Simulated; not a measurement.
# Pair distributions of 56MgO–44SiO₂ (mol %) glass

A 56MgO–44SiO₂ (mol %) glass at 2.66 g/cm³. The cell comes from a melt at 4000 K, run with the pair potential of Pedone and co-workers (2006) and cooled to 300 K at 30 K/ps. After that cell and atoms were relaxed with RPBE, which took the density from 2.76 to 2.66 g/cm³. g(r) compares the number of pairs at each distance with that of a uniform spread of atoms, here smoothed by 0.07 Å.

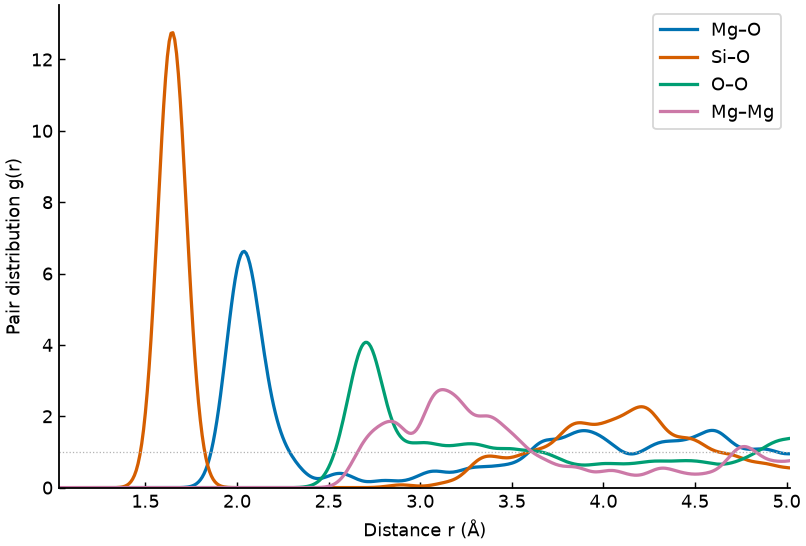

## Questions

1. Whose first peak comes first?
2. How many O neighbours has a Mg atom, and does the number depend on a cutoff?

## Answers

1. Si–O, at 1.65 Å.
2. g(r) of Mg–O peaks at 2.0 Å. Counted to 2.5 Å, a Mg atom has 4.4 O neighbours on average, and 0.1 Å more makes that 4.6.

Unless a measurement is named, the values are calculated.

Run time: 63 s on 4 threads of Arm Neoverse V2, shared host (cell relaxation, RPBE, Mg19Si15O49, 83 atoms, k-mesh 1×1×1, cutoff 420 eV).
